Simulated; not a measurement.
# Calculations on C₄H₅FSe

Part 1: Relaxation

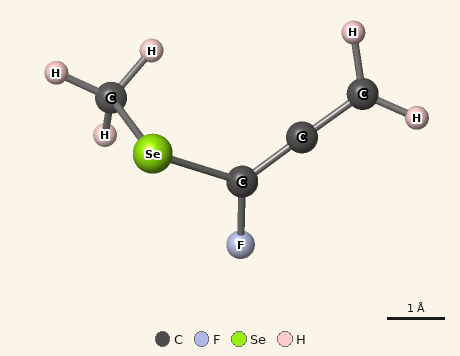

C$_{4}$H$_{5}$FSe, before the relaxation. A ball-and-stick model, seen face on.

The run was meant to prepare an end point of a later path (torsion) calculation, from a guessed geometry; whether the relaxed structure still is that end point isn't judged here.

These are results of an electronic-structure code, RHF/def2-SVP, not measurements.

Input
```yaml
crystal:
  periodic: [false, false, false]
  atoms:
    - { symbol: C, position_ang: [-1.0704, -1.3981, 1.7056] }
    - { symbol: C, position_ang: [-0.8379, -1.0032, 0.472] }
    - { symbol: C, position_ang: [-0.5811, -0.644, -0.7615] }
    - { symbol: F, position_ang: [-0.0887, -1.5676, -1.6547] }
    - { symbol: Se, position_ang: [-0.6879, 1.1867, -1.288] }
    - { symbol: C, position_ang: [1.1692, 1.5435, -0.802] }
    - { symbol: H, position_ang: [-1.499, -2.3331, 1.8958] }
    - { symbol: H, position_ang: [-0.9092, -0.6466, 2.5025] }
    - { symbol: H, position_ang: [1.8367, 0.8882, -1.359] }
    - { symbol: H, position_ang: [1.4176, 2.5893, -0.9907] }
    - { symbol: H, position_ang: [1.3161, 1.3279, 0.3007] }
basis:
  gaussian: { orbitals: def2-SVP }
hamiltonian:
  xc: hf
relax:
  f_tol: 0.015
  max_steps: 40
```

Command:
```bash
dft run input.yaml --threads 2 --pin off --max-ram 3072MiB --backend cpu --events-out ev --progress --plain --runs-dir out
```

Predict the outcome.

The atom that moves furthest after the best rigid fit is H8 (1.01 Å). By element the largest moves are H 1.01 Å, F 0.71 Å, C 0.46 Å, Se 0.36 Å. Among the contacts that change: C3–F4 1.376 → 1.329 Å, C6–H11 1.133 → 1.087 Å, C1–H7 1.046 → 1.084 Å, C1–H8 1.107 → 1.084 Å. Bond angles that change, for instance: C2–C1–H8 116.4° → 121.2°, H7–C1–H8 122.4° → 117.7°, C3–Se5–C6 93.1° → 97.5°. Among other motions, groups turn about C3–Se5 by about 30°. The energy falls by 1.568 eV in 16 accepted moves (19 points after the start). Largest force component: 2.6 eV/Å at the start, 0.0073 eV/Å at the end. The line search rejected the trial steps at points 7, 10, 17 of the run, counted from 0. Cost: 43 s on 2 threads of Arm Neoverse V2, with other jobs on the host, peak memory 0.32 GiB.

History of the run:

```csv
step,"E − E(0), eV","largest force component, eV/Å",note
0,0.0000,2.5832,
1,-0.6928,1.3034,
2,-1.0408,1.2979,
3,-1.3159,0.9108,
4,-1.4618,0.5576,
5,-1.5385,0.2734,
6,-1.5610,0.0952,
7,-1.5331,0.5707,rejected
8,-1.5643,0.0468,
9,-1.5651,0.1223,
10,-1.5644,0.1474,rejected
11,-1.5664,0.0728,
12,-1.5673,0.0395,
13,-1.5678,0.0565,
14,-1.5680,0.0500,
15,-1.5682,0.0316,
16,-1.5682,0.0235,
17,-1.5682,0.0272,rejected
18,-1.5682,0.0160,
19,-1.5683,0.0073,
```

Final geometry:

```xyz
11

C    -1.3837   -1.6244    1.7650
C    -0.8465   -1.1312    0.6912
C    -0.3291   -0.6125   -0.3809
F     0.4141   -1.3416   -1.2073
Se   -0.6101    1.1806   -0.9407
C     1.2630    1.7036   -1.0673
H    -2.3860   -2.0373    1.7523
H    -0.8453   -1.6388    2.7059
H     1.7841    1.0424   -1.7536
H     1.2758    2.7190   -1.4585
H     1.7289    1.6831   -0.0856
```

After the run, drawn alike:

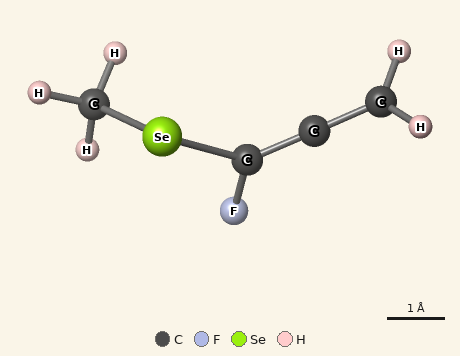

Part 2: Relaxation

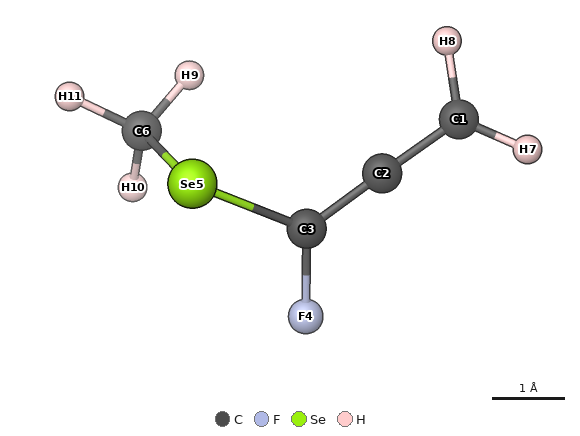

C4H5FSe, before the relaxation. A ball-and-stick model, seen face on.

The run was meant to prepare an end point of a later path (torsion) calculation, from a guessed geometry; whether the relaxed structure still is that end point isn't judged here.

These are results of RHF/def2-SVP, not measurements.

Input
```yaml
crystal:
  periodic: [false, false, false]
  atoms:
    - { symbol: C, position_ang: [-1.0704, -1.3981, 1.7056] }
    - { symbol: C, position_ang: [-0.8379, -1.0032, 0.472] }
    - { symbol: C, position_ang: [-0.5811, -0.644, -0.7615] }
    - { symbol: F, position_ang: [-0.0887, -1.5676, -1.6547] }
    - { symbol: Se, position_ang: [-0.6879, 1.1867, -1.288] }
    - { symbol: C, position_ang: [1.1692, 1.5435, -0.802] }
    - { symbol: H, position_ang: [-1.499, -2.3331, 1.8958] }
    - { symbol: H, position_ang: [-0.9092, -0.6466, 2.5025] }
    - { symbol: H, position_ang: [1.31948, 1.37166, 0.26248] }
    - { symbol: H, position_ang: [1.84301, 0.91589, -1.38774] }
    - { symbol: H, position_ang: [1.40949, 2.63067, -1.01258] }
basis:
  gaussian: { orbitals: def2-SVP }
hamiltonian:
  xc: hf
relax:
  f_tol: 0.015
  max_steps: 40
```

Command:
```bash
dft run input.yaml --threads 2 --pin off --max-ram 3072MiB --backend cpu --events-out ev --progress --plain --runs-dir out
```

Predict the outcome.

The atom that moves furthest after the best rigid fit is H8 (1.00 Å). Largest moves by element: H 1.00 Å, F 0.71 Å, C 0.45 Å, Se 0.34 Å. Among the contacts that change: C3–F4 1.376 → 1.329 Å, C6–H11 1.133 → 1.088 Å, C1–H7 1.046 → 1.084 Å, C1–H8 1.107 → 1.084 Å. Bond angles that change, for instance: H7–C1–H8 122.4° → 117.7°, C2–C1–H8 116.4° → 121.1°, C3–Se5–C6 93.1° → 97.5°. Among other motions, groups turn about C3–Se5 by about 30°. Over 14 accepted moves (17 points after the start) the energy falls by 35.9 kcal/mol. The largest force component goes from 2.6 to 0.014 eV/Å. The line search rejected the trial steps at points 7, 9, 16 of the run, counted from 0. Cost: 38 s on 2 threads of Arm Neoverse V2, with other jobs on the host, peak memory 0.31 GiB.

The structure at the end:

```xyz
11

C    -1.3724   -1.6170    1.7608
C    -0.8402   -1.1250    0.6841
C    -0.3278   -0.6049   -0.3897
F     0.4158   -1.3327   -1.2173
Se   -0.6171    1.1866   -0.9507
C     1.2535    1.7177   -1.0778
H    -2.3737   -2.0330    1.7526
H    -0.8306   -1.6267    2.6998
H     1.7188    1.7042   -0.0955
H     1.7787    1.0554   -1.7603
H     1.2620    2.7313   -1.4743
```

The end point in the same view:

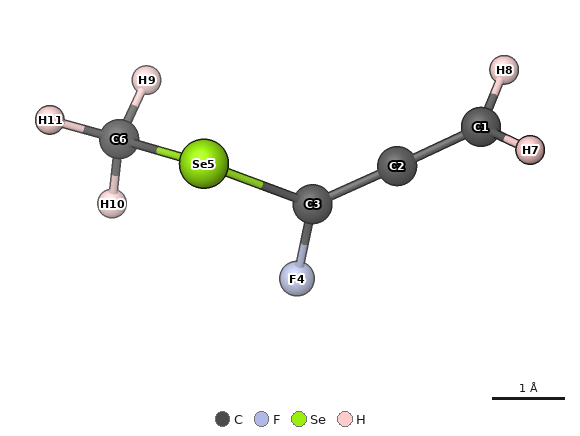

Part 3: Path

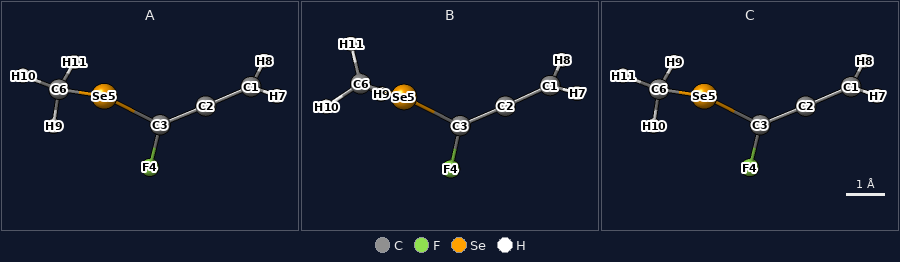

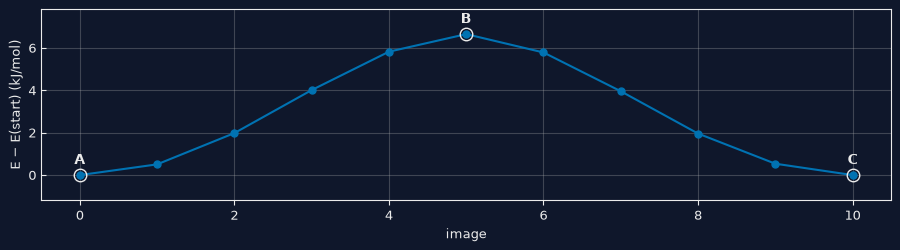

NEB run on C4H5FSe. Images are numbered from 0 (start) to 10 (end). Frames A to C are images 0, 5, 10. Style: ball-and-stick. Shown face on.

These are results of an electronic-structure code, RHF/def2-SVP, not measurements. Set-up: 9 movable images; climbing image; force threshold 0.05 eV/Å; iteration limit 60; starting path through a guess of the saddle point.

Q: What happens along the path, and what is the barrier?

A: The motion is a rotation about the Se5–C6 bond by about 120°. No bond forms or breaks between the ends. Bond angles that change up to the highest image, for instance: Se5–C6–H10 106.6° → 109.5°. The two ends have the same energy, and the highest point, image 5, lies 6.7 kJ/mol above the start. The band converged in 28 iterations. The largest component of the band force went from 7.1 to 0.036 eV/Å. The climbing image converged on the top of the path. Its vibrational analysis gives one imaginary mode (170i cm⁻¹), as a transition state must have.

The run took 8.8 min on 2 threads of Arm Neoverse V2, with other jobs on the host, peak memory 0.34 GiB.
